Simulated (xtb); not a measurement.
# Geometry relaxation, with input and output: CH5ClSSi (part 1 of 3)

CH5ClSSi, computed with GFN2-xTB, ALPB solvent furane (xtb 6.7.1 later snapshot).

Some settings of this run were made unusual or wrong on purpose. The geometry comes from this level: GFN2-xTB.

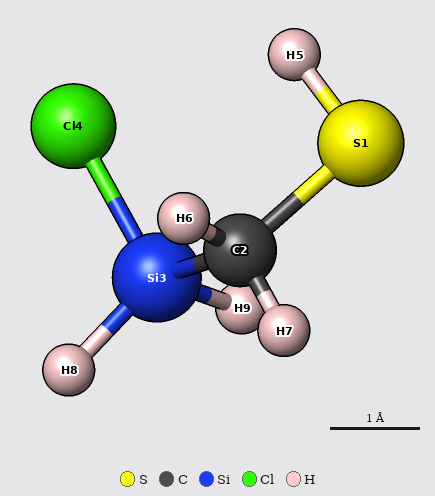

Fig. 1: The structure as given in the input (ball-and-stick view, seen at a tilt; atoms are numbered from 1 in the order of the input). Bond lengths as drawn: Cl–Si 2.01 Å, C–H 1.09 Å, C–S 1.83 Å, C–Si 1.91 Å, H–S 1.33 Å and H–Si 1.46 Å.

### The input (coord)
```
$coord
      1.114069139512      1.346184199400     -3.465757712564  s
      1.578903971647      0.756098319724     -0.084754216689  c
     -0.928403547767     -1.462326767019      1.254003359040  si
     -4.283914638220      0.326147831849      1.092393980862  cl
     -1.224051199965      2.259280965558     -3.281131470188  h
      1.649598625970      2.582367441085      0.861998571748  h
      3.449581656937     -0.085547901662      0.031445042714  h
     -0.311710324257     -1.988577698205      3.890171302893  h
     -1.044054786594     -3.733645287991     -0.298368857817  h
$end
```

### File input.inp
```
$scc
   broydampps=0.2
$end
```

Hardware: 1 thread of Arm Neoverse V2, 24 GiB of memory available, shared host.

Launch command:
```bash
xtb coord -I input.inp --ohess --alpb furane > xtb.out
```

### Output
```
* xtb version 6.7.1
   ID    Z sym.   atoms
    1   16 s      1
    2    6 c      2
    3   14 si     3
    4   17 cl     4
    5    1 h      5-9

           -------------------------------------------------
          |                Calculation Setup                |
           -------------------------------------------------

          program call               : xtb coord -I input.inp --ohess --alpb furane
          coordinate file            : coord
          omp threads                :                     1

########################################################################
[WARNING] Please study the warnings concerning your input carefully
-1- set_scc: the key 'broydampps' is not recognized by scc
########################################################################

           -------------------------------------------------
          |                 G F N 2 - x T B                 |
           -------------------------------------------------

      * Hamiltonian:
        H0-scaling (s, p, d)           1.850000    2.230000    2.230000
        zeta-weighting                 0.500000
      * Dispersion:
        s8                             2.700000
        a1                             0.520000
        a2                             5.000000
        s9                             5.000000
      * Repulsion:
        kExp                           1.500000    1.000000
        rExp                           1.000000
      * Coulomb:
        alpha                          2.000000
        third order                    shell-resolved
        anisotropic                    true
        a3                             3.000000
        a5                             4.000000
        cn-shift                       1.200000
        cn-exp                         4.000000
        max-rad                        5.000000

      * Solvation model:               ALPB
        Solvent                        furane
        Parameter file                 internal GFN2-xTB/ALPB
        Dielectric constant                2.9400E+00
        Reference state                gsolv [1 M gas/solution]
        Free energy shift                  1.9866E-03 Eh       1.2466E+00 kcal/mol
        Temperature                        2.9815E+02 K
        Density                            9.3600E-01 kg/L
        Solvent mass                       6.8070E+01 g/mol
        Interaction kernel             P16
        Born radius scaling (c1)           1.2887E+00
        Born radii integrator          GBOBC
        Born offset                        0.0000E+00 a0       0.0000E+00 AA
        H-bond correction              true
        Ion screening                  false
        Surface tension                    1.0000E-05 Eh       1.5569E+01 dyn/cm
        Grid points                               230 per atom

          ...................................................
          :                      SETUP                      :
          :.................................................:
          :  # basis functions                  39          :
          :  # atomic orbitals                  36          :
          :  # shells                           16          :
          :  # electrons                        26          :
          :  max. iterations                   250          :
          :  Hamiltonian                  GFN2-xTB          :
          :  restarted?                      false          :
          :  GBSA solvation                   true          :
          :  PC potential                    false          :
          :  electronic temp.          300.0000000     K    :
          :  accuracy                    1.0000000          :
          :  -> integral cutoff          0.2500000E+02      :
          :  -> integral neglect         0.1000000E-07      :
          :  -> SCF convergence          0.1000000E-05 Eh   :
          :  -> wf. convergence          0.1000000E-03 e    :
          :  Broyden damping             0.4000000          :
          :  net charge                          0          :
          :  unpaired electrons                  0          :
          ...................................................

 iter      E             dE          RMSdq      gap      omega  full diag
   1    -14.2484396 -0.142484E+02  0.720E+00    4.86       0.0  T
   2    -14.3392951 -0.908554E-01  0.298E+00    4.14       1.0  T
   3    -14.3420972 -0.280212E-02  0.223E+00    4.29       1.0  T
   4    -14.3450822 -0.298496E-02  0.945E-01    4.14       1.0  T
   5    -14.3440320  0.105018E-02  0.917E-01    4.19       1.0  T
   6    -14.3451967 -0.116473E-02  0.240E-01    4.17       1.0  T
   7    -14.3453445 -0.147784E-03  0.102E-01    4.15       1.0  T
   8    -14.3453513 -0.678117E-05  0.366E-02    4.15       1.0  T
   9    -14.3453521 -0.784213E-06  0.144E-02    4.15       2.3  T
  10    -14.3453526 -0.477760E-06  0.117E-02    4.15       2.8  T
  11    -14.3453529 -0.353068E-06  0.493E-03    4.15       6.8  T
  12    -14.3453530 -0.873575E-07  0.192E-03    4.15      17.4  T
  13    -14.3453530 -0.572331E-08  0.117E-03    4.15      28.4  T
  14    -14.3453530 -0.371520E-08  0.717E-04    4.15      46.5  T
  15    -14.3453530 -0.199906E-08  0.308E-04    4.15     108.1  T

   *** convergence criteria satisfied after 15 iterations ***

         #    Occupation            Energy/Eh            Energy/eV
      -------------------------------------------------------------
         1        2.0000           -1.0695152             -29.1030
       ...           ...                  ...                  ...
         7        2.0000           -0.4792917             -13.0422
         8        2.0000           -0.4665185             -12.6946
         9        2.0000           -0.4640165             -12.6265
        10        2.0000           -0.4532245             -12.3329
        11        2.0000           -0.4365786             -11.8799
        12        2.0000           -0.4319964             -11.7552
        13        2.0000           -0.3701894             -10.0734 (HOMO)
        14                         -0.2175749              -5.9205 (LUMO)
        15                         -0.2039779              -5.5505
        16                         -0.1869619              -5.0875
        17                         -0.1662492              -4.5239
        18                         -0.1248732              -3.3980
       ...                                ...                  ...
        36                          0.7587709              20.6472
      -------------------------------------------------------------
                  HL-Gap            0.1526145 Eh            4.1529 eV
             Fermi-level           -0.2938822 Eh           -7.9969 eV

 SCC (total)                   0 d,  0 h,  0 min,  0.006 sec
 SCC setup                      ...        0 min,  0.000 sec (  2.891%)
 Dispersion                     ...        0 min,  0.000 sec (  0.473%)
 classical contributions        ...        0 min,  0.000 sec (  0.093%)
 integral evaluation            ...        0 min,  0.001 sec ( 12.321%)
 iterations                     ...        0 min,  0.004 sec ( 62.140%)
 molecular gradient             ...        0 min,  0.001 sec ( 21.085%)
 printout                       ...        0 min,  0.000 sec (  0.830%)

         :::::::::::::::::::::::::::::::::::::::::::::::::::::
         ::                     SUMMARY                     ::
         :::::::::::::::::::::::::::::::::::::::::::::::::::::
         :: total energy             -14.257612124176 Eh    ::
         :: w/o Gsasa/hb/shift       -14.252252360008 Eh    ::
         :: gradient norm              0.005497279717 Eh/a0 ::
         :: HOMO-LUMO gap              4.152853235383 eV    ::
         ::.................................................::
         :: SCC energy               -14.345347901077 Eh    ::
         :: -> isotropic ES            0.026716721138 Eh    ::
         :: -> anisotropic ES          0.000554701136 Eh    ::
         :: -> anisotropic XC          0.004651322868 Eh    ::
         :: -> dispersion             -0.006463358214 Eh    ::
         :: -> Gsolv                  -0.008491306835 Eh    ::
         ::    -> Gelec               -0.003131542667 Eh    ::
         ::    -> Gsasa               -0.007344014723 Eh    ::
         ::    -> Ghb                 -0.000002354367 Eh    ::
         ::    -> Gshift               0.001986604922 Eh    ::
         :: repulsion energy           0.087735776901 Eh    ::
         :: add. restraining           0.000000000000 Eh    ::
         :: total charge              -0.000000000000 e     ::
         :::::::::::::::::::::::::::::::::::::::::::::::::::::

      -----------------------------------------------------------
     |                   =====================                   |
     |                        A N C O P T                        |
     |                   =====================                   |
     |               Approximate Normal Coordinate               |
     |                Rational Function Optimizer                |
      -----------------------------------------------------------

          ...................................................
          :                      SETUP                      :
          :.................................................:
          :   optimization level            normal          :
          :   max. optcycles                   200          :
          :   ANC micro-cycles                  20          :
          :   degrees of freedom                21          :
          :.................................................:
          :   RF solver                   davidson          :
          :   write xtbopt.log                true          :
          :   linear?                        false          :
          :   energy convergence         0.5000000E-05 Eh   :
          :   grad. convergence          0.1000000E-02 Eh/α :
          :   maximum RF displ.          1.0000000          :
          :   Hlow (freq-cutoff)         0.1000000E-01      :
          :   Hmax (freq-cutoff)         5.0000000          :
          :   S6 in model hess.         20.0000000          :
          ...................................................

generating ANC from exact Hessian ...
Using Lindh-Hessian (1995)
 Shifting diagonal of input Hessian by    8.4967892348234084E-003
 Lowest  eigenvalues of input Hessian
    0.000000    0.000000    0.000000    0.000000    0.000000    0.000000
    0.010000    0.012368    0.015529    0.018487    0.020779    0.023511
    0.025324    0.033931    0.040956    0.052450    0.067169    0.091333
 Highest eigenvalues
    0.513297    0.624890    0.828794    0.869971    0.972960    1.049832

........................................................................
.............................. CYCLE    1 ..............................
........................................................................

 iter      E             dE          RMSdq      gap      omega  full diag
   1    -14.3453530 -0.143454E+02  0.100E-04    4.15       0.0  T
   2    -14.3453530 -0.207692E-10  0.462E-05    4.15     721.5  T
   3    -14.3453530 -0.571987E-11  0.314E-05    4.15    1063.1  T
     SCC iter.                  ...        0 min,  0.001 sec
     gradient                   ...        0 min,  0.001 sec
 * total energy  :   -14.2576121 Eh     change       -0.2145981E-09 Eh
   gradient norm :     0.0054967 Eh/α   predicted     0.0000000E+00 (-100.00%)
   displ. norm   :     0.0434480 α      lambda       -0.1128608E-03
   maximum displ.:     0.0213451 α      in ANC's #4, #2, #1, ...

........................................................................
.............................. CYCLE    2 ..............................
........................................................................

 iter      E             dE          RMSdq      gap      omega  full diag
   1    -14.3446299 -0.143446E+02  0.145E-01    4.14       0.0  T
   2    -14.3446320 -0.208416E-05  0.878E-02    4.14       1.0  T
   3    -14.3446323 -0.286810E-06  0.280E-02    4.14       1.2  T
   4    -14.3446331 -0.794404E-06  0.147E-02    4.14       2.3  T
   5    -14.3446333 -0.165150E-06  0.973E-03    4.14       3.4  T
   6    -14.3446334 -0.117055E-06  0.788E-03    4.14       4.2  T
   7    -14.3446335 -0.131687E-06  0.303E-03    4.14      11.0  T
   8    -14.3446336 -0.303485E-07  0.149E-03    4.14      22.4  T
   9    -14.3446336 -0.644813E-08  0.701E-04    4.14      47.5  T
  10    -14.3446336 -0.782205E-09  0.349E-04    4.14      95.4  T
     SCC iter.                  ...        0 min,  0.002 sec
     gradient                   ...        0 min,  0.001 sec
 * total energy  :   -14.2576857 Eh     change       -0.7353062E-04 Eh
   gradient norm :     0.0017328 Eh/α   predicted    -0.5653558E-04 ( -23.11%)
   displ. norm   :     0.0524647 α      lambda       -0.2256711E-04
   maximum displ.:     0.0378576 α      in ANC's #1, #4, #3, ...
```

The xtb run behind this (9 atoms in its input) took 0.24 s of wall time on one thread of Arm Neoverse V2. The machine was shared, so the time is rough.
